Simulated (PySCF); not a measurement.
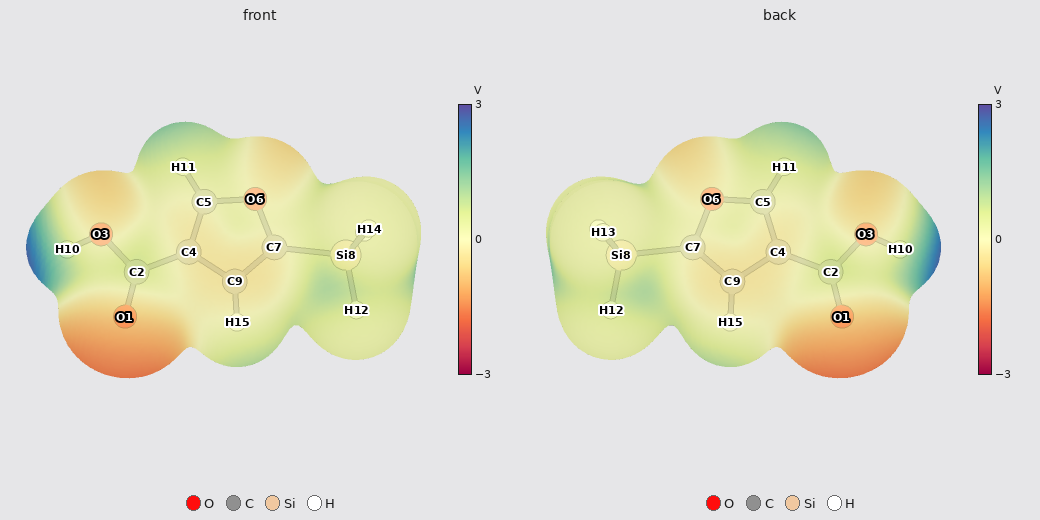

Figure 1: C5H6O3Si (SMILES O=C(O)c1coc([SiH3])c1). The molecular electrostatic potential painted on the density surface at 0.002 e/bohr³, seen from the front and from behind; red is negative and blue positive.

Geometry: GFN2-xTB.

Method: PBE0/pcSseg-1, SCF density, gas phase, non-relativistic in PySCF 2.14.0.

The calculation's input:

```
{"job": {"kind": "nmr", "xc": "PBE0", "basis": "pcSseg-1"}, "charge": 0, "multiplicity": 1}
O      2.657456     1.334988    -1.227085
C      2.401095     0.414579    -0.492947
O      3.360249    -0.362347     0.044856
C      1.058146     0.010052    -0.084612
C      0.699159    -1.025813     0.742599
O     -0.621288    -1.078091     0.876388
C     -1.165708    -0.073237     0.137459
Si    -3.034525     0.093933     0.141977
C     -0.163963     0.624349    -0.473352
H      4.229674    -0.054074    -0.255953
H      1.293446    -1.751573     1.262236
H     -3.360696     1.228480    -0.718145
H     -3.615963    -1.147258    -0.371366
H     -3.479151     0.324108     1.517200
H     -0.262346     1.469892    -1.121167
```

Run with:

```sh
OMP_NUM_THREADS=1 python probes_run.py task.json out
```

Q: Which sites attract a positive test charge, and which a negative one?

A: A positive charge is drawn to the negative regions and a negative charge to the positive ones. The most negative region (about −1.6 V) lies over O1, the most positive (about +2.6 V) over H10. O1 is a likely acceptor of a hydrogen bond.

Run time: the PBE0/pcSseg-1 NMR shielding run behind this (15 atoms in its input) took 70 s (wall time) on one thread of Intel Xeon at 2.7 GHz, with a peak memory of 0.77 GiB. The host was shared with other jobs.
